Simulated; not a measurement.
**Geometry relaxation, with input and output: GdAg (part 1 of 2)**

- system: GdAg (2 atoms in the cell)
- method: DFT PBEsol, scalar-relativistic, plane waves, PAW, spin-polarised

The structure was built on a prototype by a generator; it need not be a known phase. Figures and captions count atoms from 1; the log counts them from 0 in places.

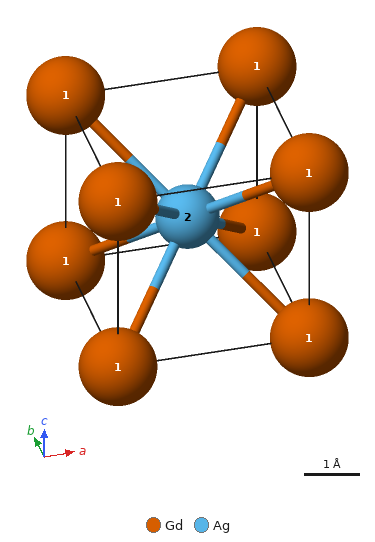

Fig. 1: The structure as given in the input (ball-and-stick view of the cell of the calculation, seen at an oblique angle; atoms are numbered from 1 in the order of the input). An atom can appear more than once, as a periodic image.

**Input file**
```yaml
crystal:
  lattice:
    - [3.67215716, 0.0, 0.0]
    - [0.0, 3.67215716, 0.0]
    - [0.0, 0.0, 3.67215716]
  atoms:
    - { symbol: Gd, position: [0.0, 0.0, 0.0], spin: 7.64 }
    - { symbol: Ag, position: [0.5, 0.5, 0.5] }
basis:
  ecutwfc: 420
kpoints:
  mp_grid: { grid: [8, 8, 8] }
hamiltonian:
  xc: pbesol
scf:
  occupations: { method: gaussian, width: 0.05 }
  lower_state_search: "off"
output:
  forces: true
  stress: true
  eigenvalues: true
  populations: true
  hubbard: { sites: [{ species: Gd, l: f }] }
  write_density: true
  write_potential: true
  elf: true
  volumetric_format: npy
magnetization:
  spin_polarized: true
relax:
  adjacent_minimum: "off"
  f_tol: 0.005
  max_steps: 80
  cell: { stress_tol: 0.05 }
```

Run on 8 threads of Intel Xeon @ 2.50GHz (Skylake/Cascade Lake), 32 GiB of memory available, shared host.

Launch command:
```bash
dft run input.yaml --threads 8 --pin off --max-ram 14336MiB --backend cpu --events-out ev --progress --plain --runs-dir out
```

**The program's output**
```
Gd: projections on atomic orbitals take those of the free atom [Kr 4d10] 4f7 5s2 5p6 5d1 6s2, of charge +0.00 (hamiltonian.pseudopotentials.projection_atoms); the dataset's partial waves leave at most 2.5e-4 of an orbital's norm unspanned inside its sphere
Engine: dft, x86_64-unknown-linux-gnu
Pseudopotentials: kind: paw
Pseudopotential: Gd, paw, valence charge 18, recommended cutoff 420 eV (normal), Gd.paw
Pseudopotential: Ag, paw, valence charge 19, recommended cutoff 420 eV (normal), Ag.paw
Functional definition: PBEsol
  exchange = pbesol_x
  correlation = pbesol_c
Crystal: 2 atoms, lattice volume = 49.518 Å³
Basis set: ecut = 420 eV, 949 PW (Γ), exchange–correlation on 50×50×50 points (8 copies of the dense FFT grid, shifted against one another)
Bands: 27, of which v1, the nominal top of the filled ones, is band 19 counted from 1 (18 counted from 0)
Symmetry: 48 space group operations
Space group: Pm-3m (ITA 221), of the structure as read, at distance tolerance 3.7e-5 Å
Magnetic group: BNS 221.92 (UNI 1594), of the structure as read, at distance tolerance 3.7e-5 Å
k-points: 35 of 512
Non-local potential: Gd, projectors of the file, l = 0: 3, l = 1: 2, l = 2: 2, l = 3: 3
Non-local potential: Ag, projectors of the file, l = 0: 3, l = 1: 2, l = 2: 2, l = 3: 1
PAW form: soft (Blöchl's): semilocal exchange-correlation on the pseudo side does not see the compensation charge
PAW frozen core: Gd, regenerated for the run's functional, and the local potential with it (the file was generated under x = pbe(κ = 0.804, μ = 0.2195149727645171), c = pbe(β = 0.06672455060314922))
PAW frozen core: Ag, regenerated for the run's functional, and the local potential with it (the file was generated under x = pbe(κ = 0.804, μ = 0.2195149727645171), c = pbe(β = 0.06672455060314922))
PAW one-centre angular grid: Gd, 590 points (default); XC on 64 Gauss nodes
PAW one-centre angular grid: Ag, 590 points (default); XC on 64 Gauss nodes
Initial density: superposition of atomic densities (chi_scale 0.1, normalization cell)
Starting moments: Σ|m| = 7.64 μB on 1 of 2 sites
Initial wavefunctions: pseudopotential atomic-orbital guess
Functional: x = pbesol(κ = 0.804, μ = 0.12345679012345678), c = pbesol(β = 0.046)
SCF iter   1: F=—  HF=-16749.038076 eV  |F-HF|=—  |Δ(HF+E_count)|=         —  Δρ=2.24e-1 (↑1.81e-1 ↓2.24e-1)  dr2=4.24e0  dr2_m=1.80e1  M=7.988 μB ∫|m|=8.035 μB  β_m=1.00  ethr=3.10e-3  ⟨swp⟩=5.1  Hψ=6662  notcnv=0
preconditioner: auto → Kerker (q_TF=auto, 2.599 Å⁻¹)  [metal: Δε(μ)=0.023 eV  Ē_g=9.258 eV  σ=0.050 eV  W_gap=0.24  n_scr=18 (ndim 8)  ℏωp=27.4 eV  f_vac=0.000  D(μ)=3.62/eV (n_scr^D=32)]
spin=Collinear: Kerker preconditioning applied to the charge; magnetization (m = ρ↑ − ρ↓) channel mixes plain (no charge-response kernel on spin).
SCF iter   2: F=—  HF=-16745.329413 eV  |F-HF|=—  |Δ(HF+E_count)|=    3.71e0  Δρ=3.59e-2 (↑2.38e-2 ↓3.59e-2)  dr2=1.34e0  dr2_m=1.68e-1  M=6.879 μB ∫|m|=6.944 μB  β_m=0.30  ethr=3.10e-3  ⟨swp⟩=2.3  Hψ=4009  notcnv=0  defer=83
SCF iter   3: F=—  HF=-16748.484095 eV  |F-HF|=—  |Δ(HF+E_count)|=    3.15e0  Δρ=3.87e-2 (↑1.14e-2 ↓3.87e-2)  dr2=1.02e0  dr2_m=1.29e-1  M=7.345 μB ∫|m|=7.383 μB  β_m=0.30  ethr=3.10e-3  ⟨swp⟩=2.5  Hψ=3470  notcnv=0  defer=89
SCF iter   4: F=—  HF=-16749.687120 eV  |F-HF|=—  |Δ(HF+E_count)|=    1.20e0  Δρ=2.79e-2 (↑9.39e-3 ↓2.79e-2)  dr2=5.97e-1  dr2_m=6.54e-2  M=7.276 μB ∫|m|=7.310 μB  β_m=0.30  ethr=2.77e-3  ⟨swp⟩=2.0  Hψ=2794  notcnv=0  defer=78
SCF iter   5: F=—  HF=-16750.271761 eV  |F-HF|=—  |Δ(HF+E_count)|=   5.85e-1  Δρ=2.48e-2 (↑1.24e-2 ↓2.48e-2)  dr2=4.34e-1  dr2_m=4.58e-2  M=6.900 μB ∫|m|=6.933 μB  β_m=0.30  ethr=1.61e-3  ⟨swp⟩=2.7  Hψ=3497  notcnv=0  defer=86
SCF iter   6: F=—  HF=-16750.539908 eV  |F-HF|=—  |Δ(HF+E_count)|=   2.68e-1  Δρ=1.54e-2 (↑9.84e-3 ↓1.54e-2)  dr2=3.60e-2  dr2_m=7.03e-2  M=7.196 μB ∫|m|=7.214 μB  β_m=1.00  ethr=1.17e-3  ⟨swp⟩=2.8  Hψ=3186  notcnv=0  defer=92
SCF iter   7: F=—  HF=-16750.605192 eV  |F-HF|=—  |Δ(HF+E_count)|=   6.53e-2  Δρ=1.83e-3 (↑1.83e-3 ↓1.47e-3)  dr2=3.76e-3  dr2_m=4.64e-4  M=7.145 μB ∫|m|=7.156 μB  β_m=0.30  ethr=9.74e-5  ⟨swp⟩=2.1  Hψ=2980  notcnv=0  defer=92
SCF iter   8: F=—  HF=-16750.707715 eV  |F-HF|=—  |Δ(HF+E_count)|=   1.03e-1  Δρ=5.11e-3 (↑1.11e-3 ↓5.11e-3)  dr2=1.18e-2  dr2_m=3.60e-3  M=7.095 μB ∫|m|=7.107 μB  β_m=0.30  ethr=1.02e-5  ⟨swp⟩=2.2  Hψ=3867  notcnv=0  defer=88
SCF iter   9: F=—  HF=-16750.757361 eV  |F-HF|=—  |Δ(HF+E_count)|=   4.96e-2  Δρ=1.44e-3 (↑1.44e-3 ↓1.33e-3)  dr2=4.30e-5  dr2_m=8.51e-4  M=7.134 μB ∫|m|=7.144 μB  β_m=1.00  ethr=1.02e-5  ⟨swp⟩=2.0  Hψ=3008  notcnv=0  defer=87
SCF iter  10: F=—  HF=-16750.780559 eV  |F-HF|=—  |Δ(HF+E_count)|=   2.32e-2  Δρ=2.74e-4 (↑2.74e-4 ↓1.76e-4)  dr2=3.02e-5  dr2_m=1.37e-5  M=7.130 μB ∫|m|=7.139 μB  β_m=1.00  ethr=1.16e-7  ⟨swp⟩=2.5  Hψ=3230  notcnv=0  defer=87
SCF iter  11: F=—  HF=-16750.793030 eV  |F-HF|=—  |Δ(HF+E_count)|=   1.25e-2  Δρ=1.17e-3 (↑2.08e-4 ↓1.17e-3)  dr2=5.88e-4  dr2_m=1.57e-4  M=7.142 μB ∫|m|=7.152 μB  β_m=1.00  ethr=8.16e-8  ⟨swp⟩=2.0  Hψ=3060  notcnv=0  defer=87
SCF iter  12: F=—  HF=-16750.798879 eV  |F-HF|=—  |Δ(HF+E_count)|=   5.85e-3  Δρ=1.28e-3 (↑5.98e-4 ↓1.28e-3)  dr2=1.59e-3  dr2_m=6.06e-5  M=7.151 μB ∫|m|=7.161 μB  β_m=1.00  ethr=8.16e-8  ⟨swp⟩=2.0  Hψ=3045  notcnv=0  defer=87
SCF iter  13: F=—  HF=-16750.801931 eV  |F-HF|=—  |Δ(HF+E_count)|=   3.05e-3  Δρ=3.62e-4 (↑3.62e-4 ↓1.54e-4)  dr2=2.90e-5  dr2_m=2.90e-5  M=7.147 μB ∫|m|=7.157 μB  β_m=0.30  ethr=8.16e-8  ⟨swp⟩=2.5  Hψ=2962  notcnv=0  defer=87
SCF iter  14: F=—  HF=-16750.803928 eV  |F-HF|=—  |Δ(HF+E_count)|=   2.00e-3  Δρ=3.90e-4 (↑3.90e-4 ↓1.01e-4)  dr2=1.07e-4  dr2_m=1.11e-5  M=7.148 μB ∫|m|=7.157 μB  β_m=0.30  ethr=7.85e-8  ⟨swp⟩=2.0  Hψ=2787  notcnv=0  defer=87
Mixer restart at iter 14: flushing history
spin-set hold released at iteration 14 (site moments contracting): the magnetisation degrees of freedom join the quasi-Newton model from the next iteration; the mixer history was flushed
SCF iter  15: F=—  HF=-16750.804915 eV  |F-HF|=—  |Δ(HF+E_count)|=   9.87e-4  Δρ=2.49e-4 (↑2.49e-4 ↓1.46e-4)  dr2=9.68e-6  dr2_m=1.68e-5  M=7.146 μB ∫|m|=7.155 μB  β_m=0.64  ethr=7.85e-8  ⟨swp⟩=2.0  Hψ=2748  notcnv=0  defer=87
SCF iter  16: F=—  HF=-16750.806198 eV  |F-HF|=—  |Δ(HF+E_count)|=   1.28e-3  Δρ=1.51e-3 (↑3.70e-4 ↓1.51e-3)  dr2=1.47e-3  dr2_m=1.80e-4  M=7.159 μB ∫|m|=7.169 μB  β_m=0.44  ethr=2.62e-8  ⟨swp⟩=2.8  Hψ=3705  notcnv=0  defer=87
SCF iter  17: F=—  HF=-16750.805917 eV  |F-HF|=—  |Δ(HF+E_count)|=   2.82e-4  Δρ=1.51e-4 (↑4.04e-5 ↓1.51e-4)  dr2=1.78e-5  dr2_m=1.93e-6  M=7.149 μB ∫|m|=7.158 μB  β_m=0.69  ethr=2.62e-8  ⟨swp⟩=2.7  Hψ=3402  notcnv=0  defer=87
SCF iter  18: F=—  HF=-16750.805917 eV  |F-HF|=—  |Δ(HF+E_count)|=   1.77e-7  Δρ=5.74e-5 (↑3.01e-5 ↓5.74e-5)  dr2=4.38e-6  dr2_m=1.47e-7  M=7.148 μB ∫|m|=7.158 μB  β_m=0.73  ethr=2.62e-8  ⟨swp⟩=1.6  Hψ=2198  notcnv=0  defer=87
SCF iter  19: F=—  HF=-16750.805917 eV  |F-HF|=—  |Δ(HF+E_count)|=   3.08e-7  Δρ=4.53e-5 (↑9.84e-6 ↓4.53e-5)  dr2=5.68e-7  dr2_m=2.86e-7  M=7.147 μB ∫|m|=7.157 μB  β_m=0.87  ethr=1.18e-8  ⟨swp⟩=1.9  Hψ=2482  notcnv=0  defer=87
SCF iter  20: F=-16750.805917 eV  HF=-16750.805917 eV  |F-HF|=6.21e-8  |Δ(HF+E_count)|=   1.20e-7  Δρ=9.69e-6 (↑3.15e-6 ↓9.69e-6)  dr2=4.13e-8  dr2_m=9.07e-9  M=7.147 μB ∫|m|=7.157 μB  ethr=2.70e-10  ⟨swp⟩=11.1  Hψ=12478  notcnv=0
SCF 1 converged in 20 iterations: F = -16750.805917 eV  dr2 = 4.13e-8
  greatest PAW one-centre occupation: 1.001 electrons in one spin orbital (limit 2), on the Ag atom at site 1 (counted from 0), in its partial waves of l = 0
relax step   1: F+E_penalty+E_count = -16750.80591684 eV  Δ(F+E_penalty+E_count) = +0.000e0 eV  max|allowed force component| = 4.358e-29 eV/Å  Δτ_max = 0.0000 Å  P = -3.162 GPa  Ω = 49.518 Å³  (20 SCF iters, dr2 threshold 1.00e-7 eV, accepted)
Crystal: 2 atoms, lattice volume = 46.023 Å³
Basis set: ecut = 420 eV, 895 PW (Γ), exchange–correlation on 50×50×50 points (8 copies of the dense FFT grid, shifted against one another)
Initial density: handed on by an earlier stage of this run
Starting moments: Σ|m| = 7.64 μB on 1 of 2 sites; this step starts from the density that it was given
Initial wavefunctions: those handed on with the density
iter 1 solved again at ethr=2.20e-4 eV; its pass at ethr=3.10e-3 eV (dr2=8.14e-2 eV) is discarded
SCF iter   1: F=—  HF=-16750.830120 eV  |F-HF|=—  |Δ(HF+E_count)|=         —  Δρ=1.62e-2 (↑1.02e-2 ↓1.62e-2)  dr2=8.28e-2  dr2_m=6.05e-2  M=7.207 μB ∫|m|=7.227 μB  β_m=0.30  ethr=2.20e-4  ⟨swp⟩=1.1  Hψ=9074  notcnv=0
preconditioner: auto → Kerker (q_TF=auto, 2.631 Å⁻¹)  [metal: Δε(μ)=0.014 eV  Ē_g=10.242 eV  σ=0.050 eV  W_gap=0.16  n_scr=18 (ndim 8)  ℏωp=28.4 eV  f_vac=0.000  D(μ)=1.92/eV (n_scr^D=18)]
spin=Collinear: Kerker preconditioning applied to the charge; magnetization (m = ρ↑ − ρ↓) channel mixes plain (no charge-response kernel on spin).
SCF iter   2: F=—  HF=-16750.823254 eV  |F-HF|=—  |Δ(HF+E_count)|=   6.87e-3  Δρ=9.53e-3 (↑7.63e-3 ↓9.53e-3)  dr2=2.29e-2  dr2_m=2.81e-2  M=7.201 μB ∫|m|=7.214 μB  β_m=0.48  ethr=2.20e-4  ⟨swp⟩=2.5  Hψ=3028  notcnv=0
SCF iter   3: F=—  HF=-16750.828626 eV  |F-HF|=—  |Δ(HF+E_count)|=   5.37e-3  Δρ=5.45e-3 (↑2.18e-3 ↓5.45e-3)  dr2=6.26e-3  dr2_m=5.30e-3  M=7.203 μB ∫|m|=7.216 μB  β_m=0.48  ethr=6.18e-5  ⟨swp⟩=2.0  Hψ=3306  notcnv=0
SCF iter   4: F=—  HF=-16750.828392 eV  |F-HF|=—  |Δ(HF+E_count)|=   2.34e-4  Δρ=1.11e-3 (↑1.11e-3 ↓7.98e-4)  dr2=7.03e-4  dr2_m=2.00e-4  M=7.184 μB ∫|m|=7.195 μB  β_m=0.50  ethr=1.69e-5  ⟨swp⟩=2.0  Hψ=3308  notcnv=0  defer=32
SCF iter   5: F=—  HF=-16750.828508 eV  |F-HF|=—  |Δ(HF+E_count)|=   1.16e-4  Δρ=3.14e-4 (↑3.14e-4 ↓2.96e-4)  dr2=6.84e-5  dr2_m=1.63e-5  M=7.185 μB ∫|m|=7.195 μB  β_m=0.75  ethr=1.90e-6  ⟨swp⟩=2.0  Hψ=2833  notcnv=0  defer=32
SCF iter   6: F=—  HF=-16750.828558 eV  |F-HF|=—  |Δ(HF+E_count)|=   5.02e-5  Δρ=2.31e-4 (↑8.00e-5 ↓2.31e-4)  dr2=2.30e-5  dr2_m=5.51e-6  M=7.182 μB ∫|m|=7.191 μB  β_m=0.69  ethr=1.85e-7  ⟨swp⟩=2.4  Hψ=3019  notcnv=0  defer=32
SCF iter   7: F=—  HF=-16750.828557 eV  |F-HF|=—  |Δ(HF+E_count)|=   1.76e-6  Δρ=4.32e-5 (↑3.14e-5 ↓4.32e-5)  dr2=1.43e-6  dr2_m=1.86e-7  M=7.182 μB ∫|m|=7.192 μB  β_m=0.85  ethr=6.22e-8  ⟨swp⟩=1.7  Hψ=2406  notcnv=0  defer=32
SCF iter   8: F=—  HF=-16750.828557 eV  |F-HF|=—  |Δ(HF+E_count)|=   3.08e-7  Δρ=2.15e-5 (↑9.60e-6 ↓2.15e-5)  dr2=3.16e-7  dr2_m=4.56e-8  M=7.182 μB ∫|m|=7.192 μB  β_m=0.92  ethr=3.87e-9  ⟨swp⟩=2.0  Hψ=2775  notcnv=0  defer=32
SCF iter   9: F=-16750.828557 eV  HF=-16750.828557 eV  |F-HF|=1.46e-8  |Δ(HF+E_count)|=   1.22e-8  Δρ=3.00e-6 (↑3.00e-6 ↓2.30e-6)  dr2=1.50e-8  dr2_m=3.79e-10  M=7.182 μB ∫|m|=7.192 μB  ethr=5.41e-10  ⟨swp⟩=9.4  Hψ=10480  notcnv=0
SCF 2 converged in 9 iterations: F = -16750.828557 eV  dr2 = 1.50e-8
relax step   2: F+E_penalty+E_count = -16750.82855691 eV  Δ(F+E_penalty+E_count) = -2.264e-2 eV  max|allowed force component| = 1.160e-29 eV/Å  Δτ_max = 0.0000 Å  P = +1.463 GPa  Ω = 46.023 Å³  energy of the carried Pulay correction = +8.196e-4 eV  (9 SCF iters, dr2 threshold 2.00e-7 eV, accepted)
Crystal: 2 atoms, lattice volume = 47.074 Å³
Basis set: ecut = 420 eV, 925 PW (Γ), exchange–correlation on 50×50×50 points (8 copies of the dense FFT grid, shifted against one another)
iter 1 solved again at ethr=2.53e-5 eV; its pass at ethr=3.10e-3 eV (dr2=9.35e-3 eV) is discarded
SCF iter   1: F=—  HF=-16750.833026 eV  |F-HF|=—  |Δ(HF+E_count)|=         —  Δρ=5.89e-3 (↑3.20e-3 ↓5.89e-3)  dr2=9.92e-3  dr2_m=7.47e-3  M=7.138 μB ∫|m|=7.148 μB  β_m=0.30  ethr=2.53e-5  ⟨swp⟩=1.1  Hψ=8879  notcnv=0
preconditioner: auto → Kerker (q_TF=auto, 2.621 Å⁻¹)  [metal: Δε(μ)=0.013 eV  Ē_g=10.276 eV  σ=0.050 eV  W_gap=0.14  n_scr=18 (ndim 8)  ℏωp=28.1 eV  f_vac=0.000  D(μ)=2.49/eV (n_scr^D=26)]
spin=Collinear: Kerker preconditioning applied to the charge; magnetization (m = ρ↑ − ρ↓) channel mixes plain (no charge-response kernel on spin).
SCF iter   2: F=—  HF=-16750.832149 eV  |F-HF|=—  |Δ(HF+E_count)|=   8.77e-4  Δρ=2.48e-3 (↑2.48e-3 ↓2.47e-3)  dr2=2.74e-3  dr2_m=2.33e-3  M=7.162 μB ∫|m|=7.172 μB  β_m=0.38  ethr=2.53e-5  ⟨swp⟩=2.2  Hψ=2671  notcnv=0
SCF iter   3: F=—  HF=-16750.832459 eV  |F-HF|=—  |Δ(HF+E_count)|=   3.10e-4  Δρ=2.50e-3 (↑1.14e-3 ↓2.50e-3)  dr2=1.13e-3  dr2_m=1.29e-3  M=7.154 μB ∫|m|=7.163 μB  β_m=0.39  ethr=7.40e-6  ⟨swp⟩=2.0  Hψ=2970  notcnv=0
SCF iter   4: F=—  HF=-16750.832536 eV  |F-HF|=—  |Δ(HF+E_count)|=   7.71e-5  Δρ=5.02e-4 (↑4.92e-4 ↓5.02e-4)  dr2=8.02e-5  dr2_m=7.32e-5  M=7.166 μB ∫|m|=7.176 μB  β_m=0.54  ethr=3.06e-6  ⟨swp⟩=2.0  Hψ=2657  notcnv=0
SCF iter   5: F=—  HF=-16750.832594 eV  |F-HF|=—  |Δ(HF+E_count)|=   5.74e-5  Δρ=1.92e-4 (↑9.52e-5 ↓1.92e-4)  dr2=1.85e-5  dr2_m=4.21e-6  M=7.170 μB ∫|m|=7.179 μB  β_m=0.77  ethr=2.17e-7  ⟨swp⟩=2.0  Hψ=3136  notcnv=0
SCF iter   6: F=—  HF=-16750.832597 eV  |F-HF|=—  |Δ(HF+E_count)|=   3.49e-6  Δρ=3.82e-5 (↑3.07e-5 ↓3.82e-5)  dr2=1.57e-6  dr2_m=7.67e-8  M=7.171 μB ∫|m|=7.181 μB  β_m=0.73  ethr=4.99e-8  ⟨swp⟩=2.6  Hψ=2780  notcnv=0
SCF iter   7: F=-16750.832597 eV  HF=-16750.832597 eV  |F-HF|=5.16e-8  |Δ(HF+E_count)|=   1.44e-7  Δρ=9.30e-6 (↑9.26e-6 ↓9.30e-6)  dr2=5.70e-8  dr2_m=2.16e-8  M=7.171 μB ∫|m|=7.180 μB  ethr=5.41e-10  ⟨swp⟩=7.4  Hψ=11831  notcnv=0
SCF 3 converged in 7 iterations: F = -16750.832597 eV  dr2 = 5.70e-8
relax step   3: F+E_penalty+E_count = -16750.83259714 eV  Δ(F+E_penalty+E_count) = -4.040e-3 eV  max|allowed force component| = 1.180e-29 eV/Å  Δτ_max = 0.0000 Å  P = -0.123 GPa  Ω = 47.074 Å³  energy of the carried Pulay correction = +5.668e-4 eV  (7 SCF iters, dr2 threshold 2.00e-7 eV, accepted)
Crystal: 2 atoms, lattice volume = 46.991 Å³
iter 1 solved again at ethr=1.24e-7 eV; its pass at ethr=3.10e-3 eV (dr2=4.57e-5 eV) is discarded
SCF iter   1: F=—  HF=-16750.832652 eV  |F-HF|=—  |Δ(HF+E_count)|=         —  Δρ=4.35e-4 (↑2.51e-4 ↓4.35e-4)  dr2=5.69e-5  dr2_m=4.21e-5  M=7.174 μB ∫|m|=7.183 μB  β_m=0.30  ethr=1.24e-7  ⟨swp⟩=2.2  Hψ=8595  notcnv=0
preconditioner: auto → Kerker (q_TF=auto, 2.622 Å⁻¹)  [metal: Δε(μ)=0.016 eV  Ē_g=10.244 eV  σ=0.050 eV  W_gap=0.17  n_scr=18 (ndim 8)  ℏωp=28.1 eV  f_vac=0.000  D(μ)=2.42/eV (n_scr^D=26)]
spin=Collinear: Kerker preconditioning applied to the charge; magnetization (m = ρ↑ − ρ↓) channel mixes plain (no charge-response kernel on spin).
SCF iter   2: F=—  HF=-16750.832652 eV  |F-HF|=—  |Δ(HF+E_count)|=   1.09e-7  Δρ=2.01e-4 (↑1.91e-4 ↓2.01e-4)  dr2=1.57e-5  dr2_m=1.48e-5  M=7.172 μB ∫|m|=7.182 μB  β_m=0.40  ethr=1.24e-7  ⟨swp⟩=1.9  Hψ=2528  notcnv=0
SCF iter   3: F=—  HF=-16750.832650 eV  |F-HF|=—  |Δ(HF+E_count)|=   2.54e-6  Δρ=1.81e-4 (↑8.05e-5 ↓1.81e-4)  dr2=6.05e-6  dr2_m=6.61e-6  M=7.173 μB ∫|m|=7.182 μB  β_m=0.40  ethr=4.24e-8  ⟨swp⟩=2.1  Hψ=2715  notcnv=0
SCF iter   4: F=—  HF=-16750.832650 eV  |F-HF|=—  |Δ(HF+E_count)|=   2.21e-7  Δρ=3.67e-5 (↑3.67e-5 ↓3.30e-5)  dr2=4.71e-7  dr2_m=3.54e-7  M=7.172 μB ∫|m|=7.181 μB  β_m=0.53  ethr=1.64e-8  ⟨swp⟩=1.5  Hψ=2441  notcnv=0
SCF iter   5: F=—  HF=-16750.832650 eV  |F-HF|=—  |Δ(HF+E_count)|=   2.63e-7  Δρ=1.34e-5 (↑7.36e-6 ↓1.34e-5)  dr2=1.11e-7  dr2_m=1.81e-8  M=7.172 μB ∫|m|=7.181 μB  β_m=0.77  ethr=1.27e-9  ⟨swp⟩=2.0  Hψ=3129  notcnv=0
SCF iter   6: F=-16750.832650 eV  HF=-16750.832650 eV  |F-HF|=2.35e-9  |Δ(HF+E_count)|=   1.12e-8  Δρ=1.45e-6 (↑1.45e-6 ↓1.30e-6)  dr2=2.68e-9  dr2_m=1.65e-10  M=7.172 μB ∫|m|=7.181 μB  ethr=1.02e-10  ⟨swp⟩=8.1  Hψ=10565  notcnv=0
SCF 4 converged in 6 iterations: F = -16750.832650 eV  dr2 = 2.68e-9
```

Cost: the PBEsol cell relaxation behind this (2 atoms in its input) needed 6.2 s (wall time) on 8 threads of Intel Xeon Platinum 8259CL (Skylake/Cascade Lake). The machine was shared with other jobs. The program was a development build.
